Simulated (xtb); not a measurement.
## Frequency calculation of CH₇FSi₂ (part 1 of 2)

CH₇FSi₂, computed with GFN2-xTB (xtb 6.7.1).

The geometry was optimised with GFN2-xTB.

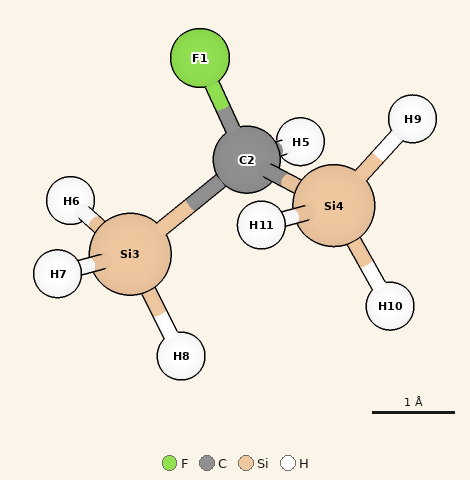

The input geometry (ball-and-stick view, seen at a tilt; atoms are numbered from 1 in the order of the input).

Input (start.xyz):
```
11

F     -0.04117     1.83095    -0.47664
C     -0.45004     0.51985    -0.18089
Si    -0.01389     0.18121     1.65473
Si     0.31485    -0.63427    -1.50657
H     -1.53972     0.54021    -0.29951
H     -0.62698     1.22149     2.47958
H      1.43996     0.20802     1.80072
H     -0.55735    -1.13697     1.98364
H     -0.07520    -0.14824    -2.82948
H     -0.21952    -1.97427    -1.26166
H      1.76904    -0.60799    -1.36392
```

File input.inp:
```
$symmetry
   desy=0.1
$end
```

Hardware: 1 thread of Intel Xeon @ 2.70GHz, 189 GiB of memory available, shared host.

Run as:
```bash
xtb start.xyz --hess --uhf 0 --input input.inp | tee out.txt
```

Output:
```
* xtb version 6.7.1
   ID    Z sym.   atoms
    1    9 F      1
    2    6 C      2
    3   14 Si     3, 4
    4    1 H      5-11

           -------------------------------------------------
          |                Calculation Setup                |
           -------------------------------------------------

          program call               : xtb start.xyz --hess --uhf 0 --input input.inp
          coordinate file            : start.xyz
          omp threads                :                     1

           -------------------------------------------------
          |                 G F N 2 - x T B                 |
           -------------------------------------------------

      * Hamiltonian:
        H0-scaling (s, p, d)           1.850000    2.230000    2.230000
        zeta-weighting                 0.500000
      * Dispersion:
        s8                             2.700000
        a1                             0.520000
        a2                             5.000000
        s9                             5.000000
      * Repulsion:
        kExp                           1.500000    1.000000
        rExp                           1.000000
      * Coulomb:
        alpha                          2.000000
        third order                    shell-resolved
        anisotropic                    true
        a3                             3.000000
        a5                             4.000000
        cn-shift                       1.200000
        cn-exp                         4.000000
        max-rad                        5.000000

          ...................................................
          :                      SETUP                      :
          :.................................................:
          :  # basis functions                  35          :
          :  # atomic orbitals                  33          :
          :  # shells                           17          :
          :  # electrons                        26          :
          :  max. iterations                   250          :
          :  Hamiltonian                  GFN2-xTB          :
          :  restarted?                      false          :
          :  GBSA solvation                  false          :
          :  PC potential                    false          :
          :  electronic temp.          300.0000000     K    :
          :  accuracy                    1.0000000          :
          :  -> integral cutoff          0.2500000E+02      :
          :  -> integral neglect         0.1000000E-07      :
          :  -> SCF convergence          0.1000000E-05 Eh   :
          :  -> wf. convergence          0.1000000E-03 e    :
          :  Broyden damping             0.4000000          :
          :  net charge                          0          :
          :  unpaired electrons                  0          :
          ...................................................

 iter      E             dE          RMSdq      gap      omega  full diag
   1    -13.8616173 -0.138616E+02  0.646E+00    5.49       0.0  T
   2    -13.9803886 -0.118771E+00  0.313E+00    4.65       1.0  T
   3    -13.9818258 -0.143718E-02  0.233E+00    5.03       1.0  T
   4    -13.9823302 -0.504443E-03  0.664E-01    4.95       1.0  T
   5    -13.9829239 -0.593656E-03  0.562E-01    5.07       1.0  T
   6    -13.9833015 -0.377669E-03  0.108E-01    4.99       1.0  T
   7    -13.9833066 -0.510978E-05  0.229E-02    4.99       1.3  T
   8    -13.9833075 -0.853029E-06  0.602E-03    4.99       5.0  T
   9    -13.9833075 -0.180553E-07  0.130E-03    4.99      23.2  T
  10    -13.9833075 -0.152419E-08  0.763E-04    4.99      39.5  T
  11    -13.9833075 -0.204328E-08  0.242E-04    4.99     124.7  T

   *** convergence criteria satisfied after 11 iterations ***

         #    Occupation            Energy/Eh            Energy/eV
      -------------------------------------------------------------
         1        2.0000           -0.7873261             -21.4242
       ...           ...                  ...                  ...
         7        2.0000           -0.4793767             -13.0445
         8        2.0000           -0.4410374             -12.0012
         9        2.0000           -0.4390649             -11.9476
        10        2.0000           -0.4369460             -11.8899
        11        2.0000           -0.4358130             -11.8591
        12        2.0000           -0.4110027             -11.1840
        13        2.0000           -0.3886898             -10.5768 (HOMO)
        14                         -0.2053238              -5.5871 (LUMO)
        15                         -0.1882923              -5.1237
        16                         -0.1870157              -5.0890
        17                         -0.1782336              -4.8500
        18                         -0.1759018              -4.7865
       ...                                ...                  ...
        33                          0.8017225              21.8160
      -------------------------------------------------------------
                  HL-Gap            0.1833660 Eh            4.9896 eV
             Fermi-level           -0.2970068 Eh           -8.0820 eV

 SCC (total)                   0 d,  0 h,  0 min,  0.013 sec
 SCC setup                      ...        0 min,  0.000 sec (  1.011%)
 Dispersion                     ...        0 min,  0.000 sec (  0.569%)
 classical contributions        ...        0 min,  0.000 sec (  0.200%)
 integral evaluation            ...        0 min,  0.002 sec ( 14.805%)
 iterations                     ...        0 min,  0.007 sec ( 50.713%)
 molecular gradient             ...        0 min,  0.004 sec ( 31.057%)
 printout                       ...        0 min,  0.000 sec (  1.507%)

         :::::::::::::::::::::::::::::::::::::::::::::::::::::
         ::                     SUMMARY                     ::
         :::::::::::::::::::::::::::::::::::::::::::::::::::::
         :: total energy             -13.884092280405 Eh    ::
         :: gradient norm              0.000025957898 Eh/a0 ::
         :: HOMO-LUMO gap              4.989642676686 eV    ::
         ::.................................................::
         :: SCC energy               -13.983300945924 Eh    ::
         :: -> isotropic ES            0.038593824482 Eh    ::
         :: -> anisotropic ES          0.002625558664 Eh    ::
         :: -> anisotropic XC          0.000377996576 Eh    ::
         :: -> dispersion             -0.006796171778 Eh    ::
         :: repulsion energy           0.099208665519 Eh    ::
         :: add. restraining           0.000000000000 Eh    ::
         :: total charge               0.000000000000 e     ::
         :::::::::::::::::::::::::::::::::::::::::::::::::::::

           -------------------------------------------------
          |                Numerical Hessian                |
           -------------------------------------------------
step length          :   0.00500
SCC accuracy         :   0.30000
Hessian scale factor :   1.00000
frozen atoms in %    :   0.00000    0
RMS gradient         :   0.00003
estimated CPU  time      0.01 min

writing file <hessian>.

 projected vibrational frequencies (cm⁻¹)
eigval :       -0.00    -0.00    -0.00    -0.00     0.00     0.00
eigval :      102.47   110.59   154.27   243.09   265.62   489.53
eigval :      500.39   523.09   569.79   660.69   750.32   764.06
eigval :      766.72   777.46   790.61   795.98   829.06   975.60
eigval :     1075.43  1259.18  2264.45  2275.25  2275.59  2283.16
eigval :     2283.36  2293.19  2896.14
           -------------------------------------------------
          |                Property Printout                |
           -------------------------------------------------

    * Orbital Energies and Occupations

         #    Occupation            Energy/Eh            Energy/eV
      -------------------------------------------------------------
         1        2.0000           -0.7873274             -21.4243
         2        2.0000           -0.7385966             -20.0982
         3        2.0000           -0.7165665             -19.4988
         4        2.0000           -0.5625615             -15.3081
         5        2.0000           -0.5155281             -14.0282
         6        2.0000           -0.4862143             -13.2306
         7        2.0000           -0.4793778             -13.0445
         8        2.0000           -0.4410385             -12.0013
         9        2.0000           -0.4390658             -11.9476
        10        2.0000           -0.4369470             -11.8899
        11        2.0000           -0.4358139             -11.8591
        12        2.0000           -0.4110035             -11.1840
        13        2.0000           -0.3886910             -10.5768 (HOMO)
        14                         -0.2053259              -5.5872 (LUMO)
        15                         -0.1882943              -5.1237
        16                         -0.1870179              -5.0890
        17                         -0.1782358              -4.8500
        18                         -0.1759039              -4.7866
        19                         -0.1684781              -4.5845
        20                         -0.1024134              -2.7868
        21                         -0.0895484              -2.4367
        22                         -0.0791535              -2.1539
        23                         -0.0777272              -2.1151
        24                          0.0933069               2.5390
       ...                                ...                  ...
        33                          0.8017206              21.8159
      -------------------------------------------------------------
                  HL-Gap            0.1833650 Eh            4.9896 eV
             Fermi-level           -0.2970085 Eh           -8.0820 eV

     #   Z          covCN         q      C6AA      α(0)
     1   9 F        0.803    -0.296    12.278     4.139
     2   6 C        3.449    -0.075    24.605     7.506
     3  14 Si       3.664     0.452    98.592    19.030
     4  14 Si       3.664     0.452    98.592    19.030
     5   1 H        0.924     0.009     2.903     2.665
     6   1 H        0.919    -0.080     4.905     3.464
     7   1 H        0.919    -0.088     5.164     3.554
     8   1 H        0.918    -0.103     5.678     3.727
     9   1 H        0.919    -0.080     4.905     3.464
    10   1 H        0.918    -0.103     5.678     3.727
    11   1 H        0.919    -0.088     5.164     3.554

 Mol. C6AA /au·bohr⁶  :       1874.694689
 Mol. C8AA /au·bohr⁸  :      67757.747572
 Mol. α(0) /au        :         73.859954
```
